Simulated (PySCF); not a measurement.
## Electronic structure of C₂H₈NO₂Si (doublet) in real space

```xyz
14

C     0.4593   -0.0634   -0.7049
N     0.3064    0.5981    0.5649
Si   -0.6465   -0.0693    1.8699
O     0.1966   -1.4080   -0.3853
O     1.7437    0.1102   -1.2050
C    -0.4917    0.4462   -1.7376
H     0.4761    1.5959    0.5220
H    -2.0207   -0.4864    1.4520
H     0.0119   -1.2168    2.5571
H    -0.7701    1.0580    2.8459
H     0.1005   -1.8936   -1.2124
H     2.3387   -0.1106   -0.4759
H    -0.1530    1.1776   -2.4727
H    -1.5565    0.2484   -1.6015
```

Geometry: PBE0-D3(BJ)/def2-SVP.

Level of theory: PySCF, UKS B3LYP, IGLO-III on C N O Si, pcH-1 on H, non-relativistic, mean-field spin-orbit, GIAO.

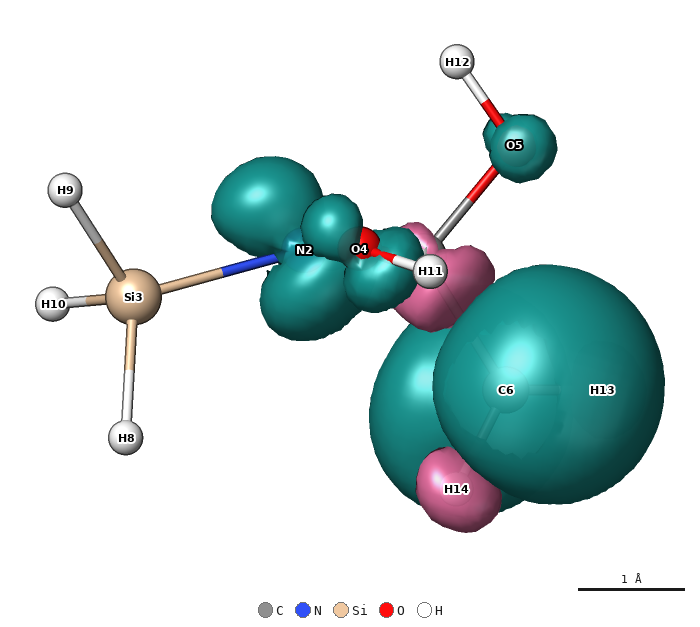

Figure 1. Isosurfaces of the spin density at +0.015 (teal) and −0.015 e/Å³ (pink), seen across its widest extent.

### Where is the unpaired spin?

The unpaired spin (1 electron) lies mostly on C6 (about 0.7) and N2 (about 0.1), in electrons by Hirshfeld's partition.

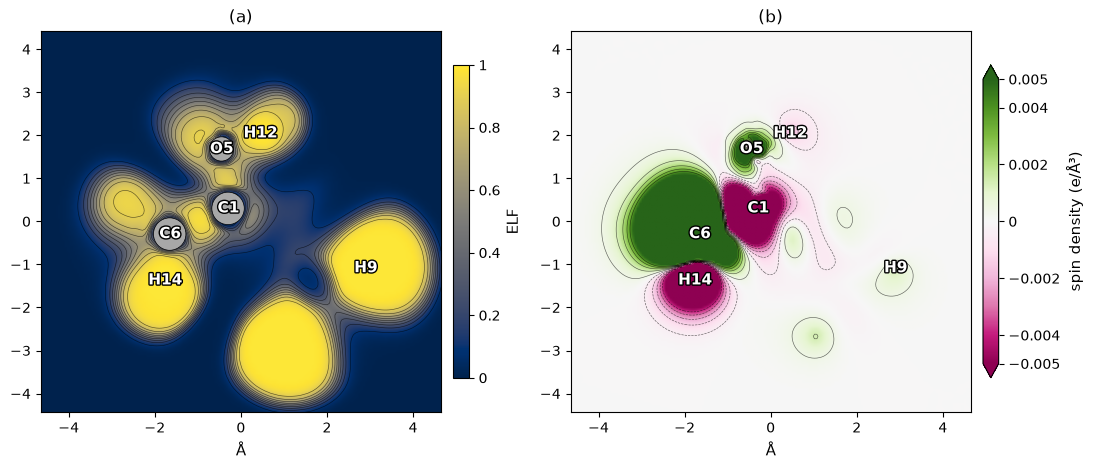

Figure 2. (a) electron localisation function; (b) spin density (α minus β) on the plane of atoms C1, O5 and H12. Grey discs cover the atomic cores in the ELF map.

### What does the map show?

The plane passes through C, O and H nuclei. C–O (1.39 Å): the ELF peaks at about 0.90 between the atoms (a polar covalent bond). C–C (1.49 Å): the ELF peaks at about 0.95 between the atoms, as expected for a covalent bond. O–H (0.97 Å): the ELF climbs to about 1 towards the hydrogen, as it does in any bond to H; a covalent bond by its length. C–H (1.09 Å): the ELF climbs to about 1 towards the hydrogen; an ordinary covalent bond to hydrogen. The ELF also peaks beside O5, away from the bonds: non-bonding electrons, paired or unpaired.

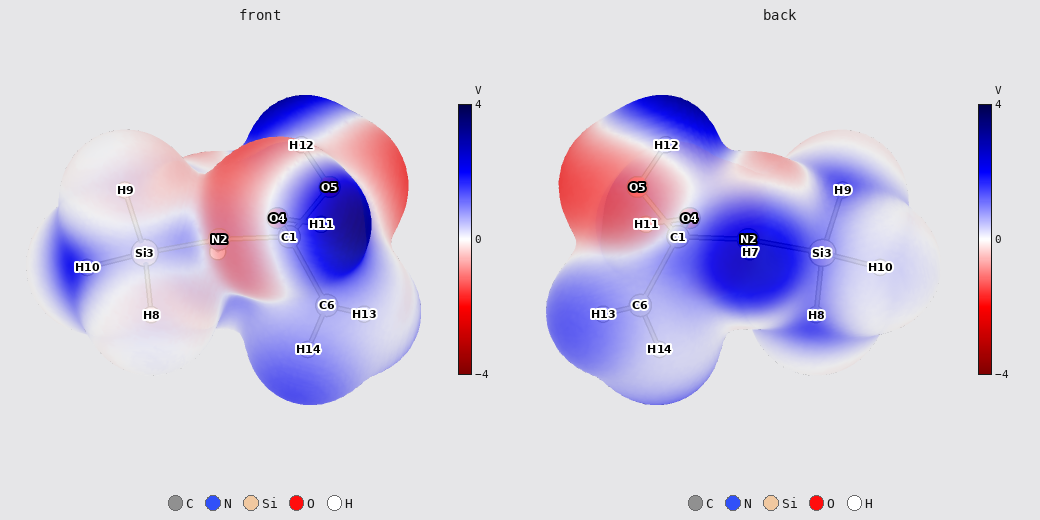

Figure 3. The electrostatic potential painted on the density surface at 0.004 e/bohr³, seen from the front and from behind; the colour scale runs from red (negative) to blue (positive).

### Where is the surface potential most negative and most positive?

The most negative region (about −1.4 V, or −32 kcal/mol for a unit charge) lies over O5, the most positive (about +3.2 V, or +74 kcal/mol for a unit charge) over H11. O5 is a likely acceptor of a hydrogen bond.

Timing: the PySCF run behind this (14 atoms in its input) took 97 s of wall time on one thread of Arm Neoverse V2, with a peak memory of 1.1 GiB. The host was shared with other jobs, which can slow a run.
